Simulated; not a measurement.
# HfO2 monolayer (2H): following an unstable mode

Wanted: the energy along a soft mode of HfO2 monolayer (2H) and the structure at the end.

Program: an electronic-structure code. Level of theory: DFT PBEsol, scalar-relativistic, plane waves, PAW. Results are calculated unless marked as measured.

### Step 1. Set-up

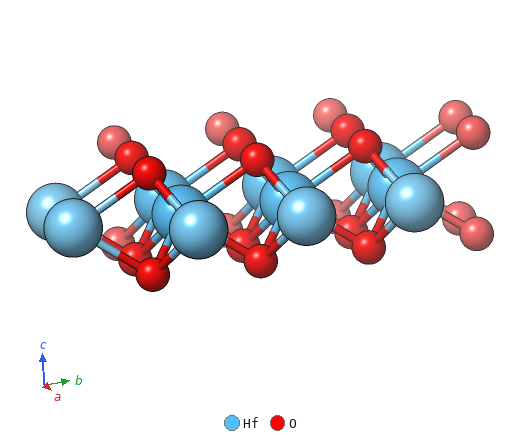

Start, viewed slightly off an axis; hafnium blue, oxygen red. 2×3×1 cells are drawn. Some periodic images of atoms are drawn too.

The cell holds 3 atoms: 1 Hf and 2 O. Cell: a = 3.084 Å, b = 3.084 Å, c = 28.700 Å, α = 90.0°, β = 90.0°, γ = 120.0°. Vacuum lies along c.

### Step 2. Phonons on a q mesh

The cell comes from relaxations at this level that are not shown. Stability and thermal properties need the whole zone. Linear response on a 6×6×1 q mesh gives force constants as far as a supercell of that size would, and the tensors from the zone-centre run are typed in so that the long-range dipole term is interpolated apart.

input.yaml reads:

```yaml
crystal:
  lattice:
    - [3.0837656031, 0.0, 0.0]
    - [-1.5418828015, 2.6706193516, 0.0]
    - [0.0, 0.0, 28.7]
  atoms:
    - { symbol: Hf, position: [0.3333333333, 0.6666666667, 0.3484320557] }
    - { symbol: O, position: [0.6666666667, 0.3333333333, 0.3887651227] }
    - { symbol: O, position: [0.6666666667, 0.3333333333, 0.3080989888] }
  periodic: [true, true, false]
kpoints:
  mp_grid: { grid: [12, 12, 1] }
hamiltonian:
  xc: pbesol
scf:
  occupations: { method: fixed }
output:
  eigenvalues: true
phonons:
  method: dfpt
  qmesh: [6, 6, 1]
  temperatures: { t_max: 1000, t_step: 50 }
  qpath:
    path:
      - [0.0, 0.0, 0.0]
      - [0.5, 0.0, 0.0]
      - [0.33333333, 0.33333333, 0.0]
      - [0.0, 0.0, 0.0]
    npoints: 10
  isolated: true
  non_analytic_term:
    high_frequency_dielectric_tensor: [[1.6983, 0.0, 0.0], [0.0, 1.6983, 0.0], [0.0, 0.0, 1.116]]
    born_effective_charges:
      - { species: Hf, tensor: [[4.6398, 0.0, 0.0], [0.0, 4.6398, 0.0], [0.0, 0.0, 0.817]] }
      - { species: O, tensor: [[-2.3199, 0.0, 0.0], [0.0, -2.3199, 0.0], [0.0, 0.0, -0.4085]] }
      - { species: O, tensor: [[-2.3199, 0.0, 0.0], [0.0, -2.3199, 0.0], [0.0, 0.0, -0.4085]] }
    source: "zone-centre run at this cell"
```

Launch:

```
$ dft run input.yaml --threads 8 --pin off --max-ram 14336MiB --backend cpu --events-out ev --progress --plain --runs-dir out
```

Numbers of over 12 decimals in the logs are rounded to 6 here.

The program printed:

```text
Warning: phonons: the dynamical matrix that this run interpolates holds no multipole term above the dipole-dipole one, and a site of this crystal is no centre of inversion, so its interpolated transverse optical and acoustic branches and sound speeds can stay off near Gamma, and the density of states and the thermodynamics with them. What a run solves at a wave vector of phonons.qpoints, Gamma apart, where the deck admits one, is free of this, and under fd what a larger phonons.supercell samples
Warning: crystal.symmetry: narrowed to the stabiliser of the run's FFT grids — unitary ops 12 → 6. A phonons.method: dfpt run fills in the rows of the dynamical matrix that it does not solve by its symmetry operations, which is exact only for operations that map its FFT grids onto themselves: filled in by any other, the frequencies could depend on the order in which like atoms are typed, or, by more than the grids' own error, on where the crystal sits among the grids' points. Excluded: 6 operations. The run can therefore solve more perturbations, solve them on more k-points, or both, and cost more. [rest of the remark cut]
Engine: dft, aarch64-unknown-linux-gnu
Pseudopotentials: kind: paw
Pseudopotential: Hf, paw, valence charge 26, recommended cutoff 420 eV (normal), Hf.paw
Pseudopotential: O, paw, valence charge 6, recommended cutoff 420 eV (normal), O.paw
Functional definition: PBEsol
  exchange = pbesol_x
  correlation = pbesol_c
Crystal: 3 atoms, lattice volume = 236.361 Å³
Basis set: ecut = 420 eV, 4607 PW (Γ), exchange–correlation on 48×48×384 points (8 copies of the dense FFT grid, shifted against one another)
Bands: 23, of which v1, the nominal top of the filled ones, is band 19 counted from 1 (18 counted from 0)
Symmetry: 12 space group operations
k-points: 19 of 144 (irreducible under 6 space group operations, time reversal used)
Non-local potential: Hf, projectors of the file, l = 0: 3, l = 1: 2, l = 2: 2, l = 3: 3
Non-local potential: O, projectors of the file, l = 0: 2, l = 1: 2, l = 2: 1
PAW form: soft (Blöchl's): semilocal exchange-correlation on the pseudo side does not see the compensation charge
PAW frozen core: Hf, regenerated for the run's functional, and the local potential with it (the file was generated under x = pbe(κ = 0.804, μ = 0.219515), c = pbe(β = 0.066725))
PAW frozen core: O, regenerated for the run's functional, and the local potential with it (the file was generated under x = pbe(κ = 0.804, μ = 0.219515), c = pbe(β = 0.066725))
PAW one-centre angular grid: Hf, 590 points (default); XC on 64 Gauss nodes
PAW one-centre angular grid: O, 110 points (default); XC on 64 Gauss nodes
Initial density: superposition of atomic densities (neutral atoms: chi_scale 0, normalization atom), corrected by the library's trained network
Initial wavefunctions: pseudopotential atomic-orbital guess
Functional: x = pbesol(κ = 0.804, μ = 0.123457), c = pbesol(β = 0.046)
SCF iter   1: F=—  HF=-16722.852973 eV  |F-HF|=—  |Δ(HF+E_count)|=         —  Δρ=6.91e-3  dr2=8.41e-2  ethr=1.77e-3  ⟨swp⟩=6.9  Hψ=2603  notcnv=0  defer=38
preconditioner: auto → Resta (q_TF=auto, 2.012 Å⁻¹)  ε∞=1.7  [insulator: Δε(μ)=1.857 eV  Ē_g=17.494 eV  n_scr=18 (ndim 8)  ℏωp=14.5 eV  f_vac=0.824  ε∞_Penn≈1.7  vacuum switching on, ρ_ref=2.2e-2 e/Å³]
SCF iter   2: F=—  HF=-16722.842916 eV  |F-HF|=—  |Δ(HF+E_count)|=   1.01e-2  Δρ=3.73e-3  dr2=3.12e-2  ethr=2.21e-4  ⟨swp⟩=3.7  Hψ=1110  notcnv=0  defer=38
SCF iter   3: F=—  HF=-16722.836547 eV  |F-HF|=—  |Δ(HF+E_count)|=   6.37e-3  Δρ=1.46e-3  dr2=2.20e-3  ethr=8.21e-5  ⟨swp⟩=3.0  Hψ=869  notcnv=0  defer=38
SCF iter   4: F=—  HF=-16722.836748 eV  |F-HF|=—  |Δ(HF+E_count)|=   2.00e-4  Δρ=2.97e-4  dr2=1.11e-4  ethr=5.78e-6  ⟨swp⟩=4.1  Hψ=1243  notcnv=0  defer=38
SCF iter   5: F=—  HF=-16722.836732 eV  |F-HF|=—  |Δ(HF+E_count)|=   1.58e-5  Δρ=1.10e-4  dr2=1.23e-5  ethr=2.92e-7  ⟨swp⟩=3.4  Hψ=1096  notcnv=0  defer=38
SCF iter   6: F=—  HF=-16722.836740 eV  |F-HF|=—  |Δ(HF+E_count)|=   8.06e-6  Δρ=2.39e-5  dr2=9.86e-7  ethr=3.22e-8  ⟨swp⟩=3.7  Hψ=1060  notcnv=0  defer=38
SCF iter   7: F=—  HF=-16722.836840 eV  |F-HF|=—  |Δ(HF+E_count)|=   1.00e-4  Δρ=6.89e-6  dr2=7.10e-8  ethr=2.59e-9  ⟨swp⟩=3.3  Hψ=1048  notcnv=0  defer=37
SCF iter   8: F=—  HF=-16722.836840 eV  |F-HF|=—  |Δ(HF+E_count)|=   3.93e-8  Δρ=1.78e-6  dr2=7.59e-9  ethr=1.87e-10  ⟨swp⟩=3.6  Hψ=1081  notcnv=0  defer=37
SCF iter   9: F=—  HF=-16722.836840 eV  |F-HF|=—  |Δ(HF+E_count)|=   1.81e-9  Δρ=6.18e-7  dr2=6.49e-10  ethr=2.00e-11  ⟨swp⟩=3.5  Hψ=899  notcnv=0  defer=37
SCF iter  10: F=—  HF=-16722.836840 eV  |F-HF|=—  |Δ(HF+E_count)|=  2.11e-10  Δρ=1.82e-7  dr2=4.57e-11  ethr=1.71e-12  ⟨swp⟩=3.2  Hψ=1015  notcnv=0  defer=37
SCF iter  11: F=-16722.836840 eV  HF=-16722.836840 eV  |F-HF|=1.82e-11  |Δ(HF+E_count)|=  1.82e-11  Δρ=3.17e-8  dr2=1.86e-12  ethr=1.00e-12  ⟨swp⟩=18.0  Hψ=3944  notcnv=0
SCF 1 converged in 11 iterations: F = -16722.836840 eV  dr2 = 1.86e-12
  greatest PAW one-centre occupation: 0.999 electrons in one spin orbital (limit 2), on the Hf atom at site 0 (counted from 0), in its partial waves of l = 3
NSCF: frozen V_eff on 19 k-points
NSCF: frozen V_eff on 43 k-points
DFPT response loops at q = (0, 0, 0) (fractional): preconditioner auto → none (the input reference at scf.mixing.eps_inf says where Resta's filter doesn't serve); β = 0.50; Broyden in place of MSR1
NSCF: frozen V_eff on 156 k-points
DFPT response loops at q = (0, 0.166667, 0) (fractional): mixed as the last ones told, above
NSCF: frozen V_eff on 156 k-points
DFPT response loops at q = (0, 0.333333, 0) (fractional): mixed as the last ones told, above
NSCF: frozen V_eff on 86 k-points
DFPT response loops at q = (0, -0.5, 0) (fractional): mixed as the last ones told, above
NSCF: frozen V_eff on 288 k-points
DFPT response loops at q = (0.166667, 0.166667, 0) (fractional): mixed as the last ones told, above
NSCF: frozen V_eff on 288 k-points
DFPT response loops at q = (0.166667, 0.333333, 0) (fractional): mixed as the last ones told, above
NSCF: frozen V_eff on 156 k-points
DFPT response loops at q = (0.333333, 0.333333, 0) (fractional): mixed as the last ones told, above
SCF converged after 11 iterations
Free energy (F): -16722.836840 eV
Harris-Foulkes:  -16722.836840 eV  (|F-HF|=1.82e-11)
Internal energy: -16722.836840 eV  (E = F + TS)
E sigma→0 (E₀):  -16722.836840 eV
Fermi energy:    -8.226220 eV
--- Per-component energies (eV) ---
  E_band       = -858.201051
  E_kinetic    = 771.477213
  E_local      = -105057.336775  (includes V_loc(G=0)·N_el)
  E_nonlocal   = -1140.582567
  E_hartree    = 51835.947451
  E_xc         = -443.054439
  E_vxc        = -452.425269  (∫ρ·V_xc dr)
  E_paw        = -7111.778232  (= ΣΔE_a)
  E_vpaw       = 1348.766456  (= ΣTr[D̂ρ^β])
  E_aug_tail   = 0.004835  (compensation charges beyond the density's cutoff)
  E_ewald      = 44421.164006
  E_core_change = 1.321667  (= ΣΔE_core)
  E_smearing   = -0.000000  (= −TS)
  E_closure    = -0.000000  (closes the sum)
  Σ components = -16722.836840   (vs F -16722.836840, Δ=0.00e0)
--- Band table (eV; the first three rows and the last of 19) ---
  k-point 0: bands = [... 15 lower, -11.3960, -9.9750, -9.9750, -8.4475, -4.5764, -2.8026, -1.9908, -1.9908]
  k-point 1: bands = [... 15 lower, -11.2864, -10.0870, -10.0699, -8.3833, -4.4591, -2.9425, -1.9507, -1.6782]
  k-point 2: bands = [... 15 lower, -10.9879, -10.3482, -10.3148, -8.2862, -4.8179, -2.2678, -1.9305, -1.8124]
  k-point 18: bands = [... 15 lower, -11.0607, -10.8521, -9.6830, -8.4812, -6.1270, -3.1638, -0.3720, 0.7561]
--- Phonons (Γ-DFPT): 6 representative perturbations + reference (Σ response iterations 24) ---
  ASR residual: 4.544e-5 → 0.000e0 eV/Å²; symmetrization residual: 1.549e-6 eV/Å²
  The last average, over the group as it would stand without the narrowing to the FFT grids, took up to 1.243e-6 eV/Å² of the zone centre's force constants
  ASR residual per site (eV/Å²): 4.54e-5 3.82e-5 3.78e-5
  Γ frequencies (cm⁻¹): -173.50 -173.50 0.00 0.00 0.00 378.99 378.99 552.17 694.78
--- Phonons (arbitrary-q DFPT): 7 irreducible q on the 6×6×1 mesh ---
  q = [0.0000, 0.0000, 0.0000] (star 1, of the zone-centre solve; hermiticity 1.02e-7, symmetrization 8.22e-11, taken by the last average 4.09e-8): -173.50 -173.50 -0.00 0.00 0.00 378.99 378.99 552.17 694.78
  q = [0.0000, 0.1667, 0.0000] (star 6, 9 solved perturbations on 78 of 144 k-point pairs; hermiticity 1.46e-7, symmetrization 1.43e-10, taken by the last average 1.67e-8): -82.52 -70.95 66.97 74.10 129.82 362.07 508.04 551.27 688.64
  q = [0.0000, 0.3333, 0.0000] (star 6, 9 solved perturbations on 78 of 144 k-point pairs; hermiticity 2.40e-7, symmetrization 1.61e-10, taken by the last average 8.84e-8): -80.68 123.96 208.76 234.17 249.06 326.47 454.95 549.03 679.30
  q = [0.0000, -0.5000, 0.0000] (star 3, 9 solved perturbations on 43 of 144 k-point pairs; hermiticity 2.03e-7, symmetrization 1.42e-10, taken by the last average 9.34e-8): -92.83 149.88 259.96 277.37 305.87 306.60 429.62 540.54 675.11
  q = [0.1667, 0.1667, 0.0000] (star 6, 6 solved perturbations in 666 linear systems a pass and spin channel, the states on 144 of 144 k-point pairs; hermiticity 9.15e-8, symmetrization 2.14e-11, taken by the last average 3.54e-7): -73.09 131.40 137.42 199.09 239.74 341.90 467.78 550.44 680.98
  q = [0.1667, 0.3333, 0.0000] (star 12, 9 solved perturbations on 144 of 144 k-point pairs: no pair is spared here; hermiticity 7.60e-8, symmetrization 0.00e0, taken by the last average 2.99e-7): -95.05 182.51 210.26 253.60 330.86 331.98 432.23 535.11 673.77
  q = [0.3333, 0.3333, 0.0000] (star 2, 6 solved perturbations in 327 linear systems a pass and spin channel, the states on 78 of 144 k-point pairs; hermiticity 1.17e-7, symmetrization 4.03e-8, taken by the last average 2.82e-7): -106.00 205.34 230.80 241.50 351.33 365.62 422.04 520.21 670.40
  sum rule: each row above includes the acoustic sum rule's correction from the zone centre's row sums; it moved no ω² by more than (0.81 cm⁻¹)²
  mesh force constants: q→R imaginary residual 4.84e-19; ASR residual 4.544e-5 → 0.000e0 eV/Å²; symmetrization residual 7.105e-15 eV/Å²
  interpolated dispersion: 31 rows × 9 modes
  density of states and harmonic sums: on the 24×24×1 q-mesh, interpolated from the force constants of a 6×6×1 supercell (with the dipole–dipole term of supplied tensors)
  largest difference from the sums on the solved wave vectors: F 4.04e-2 eV, S 5.30e-5 and C_V 1.25e-5 eV/K
  zero-point energy: 0.172720 eV/cell   skipped modes (ω ≤ 0): 74, of them read as no rigid motion or as one in doubt: 71 (1.127e0 modes/cell left out, lowest -173.50 cm⁻¹)   left out of the sums: 1.26e-1 of the cell's modes: C_V's classical limit lies that fraction below 3 k_B per atom; for a crystal, a wire or a layer, F and S can be off by more, and a phonons.interpolated_qmesh denser along its periods is the remedy for the sampling
```

Wall time 6.9 min (8 threads of Arm Neoverse V1, shared host); peak memory 2.2 GiB.

Numbers from this step:

| Property | Result |
| --- | --- |
| gap on the k-mesh | 2.004 eV |
| sum-rule residual before enforcement | 4.54e-5 eV/Å² |
| lowest frequency on the path | -173.5 cm⁻¹ |
| point group | -6m2 |
| highest frequency on the path or at a solved wavevector | 694.8 cm⁻¹ |
| area per atom | 2.745 Å² |
| highest optical mode at the zone centre (no LO-TO term) | 694.8 cm⁻¹ |
| lowest optical zone-centre mode | -173.5 cm⁻¹ |
| lowest mode on the q mesh (acoustic modes at Γ apart) | -173.5 cm⁻¹ |

Frequencies (cm⁻¹) solved at each irreducible wavevector; negative means imaginary. Frequencies by wavevector, by row:

| q in reciprocal lattice units | star | mode 1 | mode 2 | mode 3 | mode 4 | mode 5 | mode 6 | mode 7 | mode 8 | mode 9 |
| --- | --- | --- | --- | --- | --- | --- | --- | --- | --- | --- |
| 0 0 0 | 1 | -173.5 | -173.5 | 0 | 0 | 0 | 379 | 379 | 552.2 | 694.8 |
| 0 0.1667 0 | 6 | -82.5 | -71 | 67 | 74.1 | 129.8 | 362.1 | 508 | 551.3 | 688.6 |
| 0 0.3333 0 | 6 | -80.7 | 124 | 208.8 | 234.2 | 249.1 | 326.5 | 454.9 | 549 | 679.3 |
| 0 -0.5 0 | 3 | -92.8 | 149.9 | 260 | 277.4 | 305.9 | 306.6 | 429.6 | 540.5 | 675.1 |
| 0.1667 0.1667 0 | 6 | -73.1 | 131.4 | 137.4 | 199.1 | 239.7 | 341.9 | 467.8 | 550.4 | 681 |
| 0.1667 0.3333 0 | 12 | -95 | 182.5 | 210.3 | 253.6 | 330.9 | 332 | 432.2 | 535.1 | 673.8 |
| 0.3333 0.3333 0 | 2 | -106 | 205.3 | 230.8 | 241.5 | 351.3 | 365.6 | 422 | 520.2 | 670.4 |

Interpolated from a 6×6×1 q mesh, with the LO-TO term (at Γ the limit along the path; where Γ stands inside the path, tables give the limit on arrival). The phonon branches at the labelled points (cm⁻¹):

| point | branch 1 | branch 2 | branch 3 | branch 4 | branch 5 | branch 6 | branch 7 | branch 8 | branch 9 |
| --- | --- | --- | --- | --- | --- | --- | --- | --- | --- |
| Γ | -174 | -174 | 0 | 0 | 0 | 379 | 379 | 552 | 695 |
| M | -93 | 150 | 260 | 277 | 306 | 307 | 430 | 540 | 675 |
| K | -106 | 205 | 231 | 242 | 351 | 366 | 422 | 520 | 670 |
| Γ | -174 | -174 | 0 | 0 | 0 | 379 | 379 | 552 | 695 |

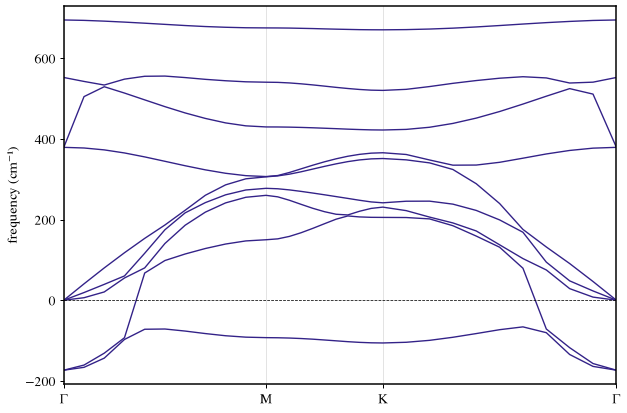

Phonon branches along the path.

Symmetry leaves 7 wavevectors to solve. The lowest mode among them, the acoustic zeros apart, lies at Γ and is imaginary, 173.5i cm⁻¹, so the energy falls along it.

### Step 3. The mode frozen in, largest atomic shift 0 Å

The mode followed lies at Γ with frequency 173.5i cm⁻¹ and is 2-fold degenerate, the softest among the wavevectors solved. At small amplitude the distorted cell has space group no. 5 by a symmetry search on the positions. The undistorted cell that holds it gives the zero of energy on the same k mesh.

input.yaml, the sections that differ from step 2:

```yaml
scf:
  occupations: { method: gaussian, width: 0.02 }
output:
  forces: true
  stress: true
  eigenvalues: true
# crystal, kpoints, hamiltonian: as in step 2
# phonons: removed
```

The program printed:

```text
[...]
Crystal: 3 atoms, lattice volume = 236.361 Å³
Basis set: ecut = 420 eV, 4607 PW (Γ), exchange–correlation on 48×48×384 points (8 copies of the dense FFT grid, shifted against one another)
Bands: 23, of which v1, the nominal top of the filled ones, is band 19 counted from 1 (18 counted from 0)
Symmetry: 12 space group operations
[...]
--- Band table (eV; the first three rows and the last of 19) ---
  k-point 0: bands = [... 15 lower, -11.3958, -9.9747, -9.9747, -8.4472, -4.5762, -2.8023, -1.9905, -1.9905]
  k-point 1: bands = [... 15 lower, -11.2862, -10.0867, -10.0696, -8.3831, -4.4589, -2.9422, -1.9504, -1.6779]
  k-point 2: bands = [... 15 lower, -10.9876, -10.3480, -10.3145, -8.2859, -4.8177, -2.2676, -1.9301, -1.8121]
  k-point 18: bands = [... 15 lower, -11.0605, -10.8519, -9.6828, -8.4809, -6.1267, -3.1635, -0.3716, 0.7564]
[key lines of the parts left out:]
SCF converged after 7 iterations
Free energy (F): -16722.836840 eV
Fermi energy:    -7.223930 eV
P = ½ c Tr σ = 0.0014 N/m
```

Elapsed: 1.7 s, on 8 threads; peak memory 0.6 GiB.

Numbers from this step:

| Item | Value |
| --- | --- |
| energy from the undistorted cell | 0 meV/atom |

### Step 4. The mode frozen in, largest atomic shift 0.14 Å

The atoms are moved along the unstable eigenvector, the largest shift by 0.14 Å, with the cell fixed.

input.yaml reads:

```yaml
crystal:
  lattice:
    - [3.0837656031, 0.0, 0.0]
    - [-1.5418828015, 2.6706193516, 0.0]
    - [0.0, 0.0, 28.7]
  atoms:
    - { symbol: Hf, position: [0.3333333333, 0.6666666667, 0.3484320557] }
    - { symbol: O, position: [0.621267626, 0.2879342927, 0.3887651227] }
    - { symbol: O, position: [0.7120657073, 0.378732374, 0.3080989888] }
  periodic: [true, true, false]
kpoints:
  mp_grid: { grid: [12, 12, 1] }
hamiltonian:
  xc: pbesol
scf:
  occupations: { method: gaussian, width: 0.02 }
output:
  forces: true
  stress: true
  eigenvalues: true
  write_density: true
  write_potential: true
  elf: true
  volumetric_format: npy
```

The program printed:

```text
[...]
Crystal: 3 atoms, lattice volume = 236.361 Å³
Basis set: ecut = 420 eV, 4607 PW (Γ), exchange–correlation on 48×48×384 points (8 copies of the dense FFT grid, shifted against one another)
Bands: 23, of which v1, the nominal top of the filled ones, is band 19 counted from 1 (18 counted from 0)
Symmetry: 2 space group operations
[...]
k-points: 43 of 144 (time reversal used)
[...]
--- Band table (eV; the first three rows and the last of 43) ---
  k-point 0: bands = [... 15 lower, -11.3585, -9.9357, -9.9336, -8.4742, -4.5751, -2.7284, -2.2330, -2.2080]
  k-point 1: bands = [... 15 lower, -11.2577, -10.0499, -10.0201, -8.4236, -4.4405, -2.9109, -2.2211, -1.9176]
  k-point 2: bands = [... 15 lower, -10.9963, -10.3093, -10.2297, -8.3529, -4.7246, -2.4609, -2.0351, -1.6633]
  k-point 42: bands = [... 15 lower, -11.1868, -10.7317, -9.7075, -8.3665, -5.5828, -1.5796, -1.1648, -0.3288]
[key lines of the parts left out:]
SCF converged after 7 iterations
Free energy (F): -16722.856055 eV
Fermi energy:    -7.123861 eV
P = ½ c Tr σ = 1.2351 N/m
```

Elapsed: 4.7 s, on 8 threads; peak memory 0.73 GiB; 34 s of CPU time.

Numbers from this step:

```yaml
gap_on_the_k_mesh: 2.338 eV
energy_from_the_undistorted_cell: -6.405 meV/atom
```

The energy, extrapolated to zero smearing, is -6.41 meV/atom against the undistorted cell.

### Step 5. Energy along the mode, all amplitudes (two of the runs are shown above)

An imaginary frequency means negative curvature, so the energy should fall and then rise again as anharmonic terms take over.

This step gave:

```
depth at the lowest point sampled  : 6.405 meV/atom
largest atomic shift at that point : 0.14 Å
```

Table of energy from the parent by largest atomic shift:

| largest atomic shift (Å) | energy from the parent (meV/atom) |
| --- | --- |
| 0.000 | 0 |
| 0.040 | -0.905 |
| 0.080 | -3.17 |
| 0.140 | -6.41 |
| 0.220 | -1.6 |
| 0.320 | 37.5 |

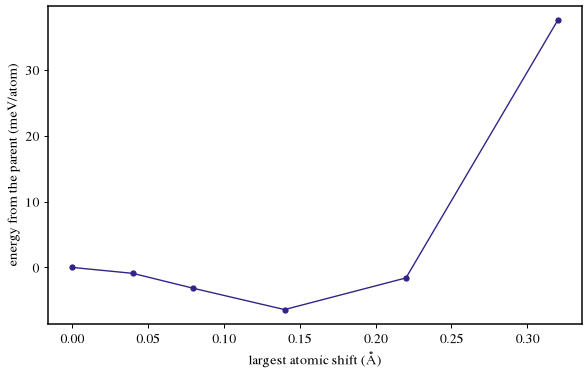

Energy from the parent, plotted against largest atomic shift.

Displacement at unit largest shift by atom:

| atom | x (Å) | y (Å) | z (Å) | size |
| --- | --- | --- | --- | --- |
| Hf1 | 0.000 | 0.000 | 0.000 | 0.000 |
| O2 | -0.500 | -0.866 | 0.000 | 1.000 |
| O3 | 0.500 | 0.866 | 0.000 | 1.000 |

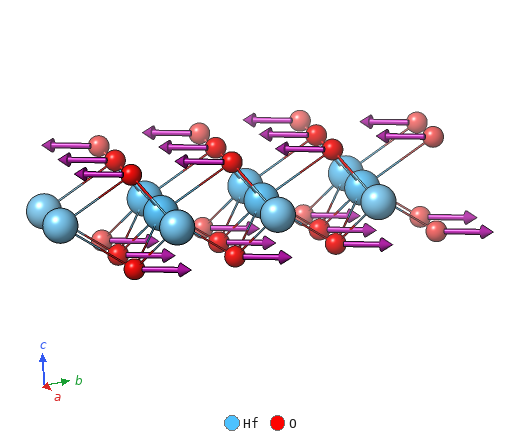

Displacement at unit largest shift as arrows, the longest 1.000 Å. 2×3×1 cells are drawn. Some periodic images of atoms are drawn too.

The lowest of the steps tried is at 0.14 Å, 6.41 meV/atom below the parent; the bottom of the well need not coincide with a step.

(Continued in part 2 of 3.)

[Logs are printed without paths, hosts, clocks, repeated set-up lines and the standing remarks that a program may print on its own settings, such as how far it seeks lower states.]

[Hosts, paths, dates, database ids (printed as entryN), source tags and the programs' standing remarks are cut or masked in the printed files.]
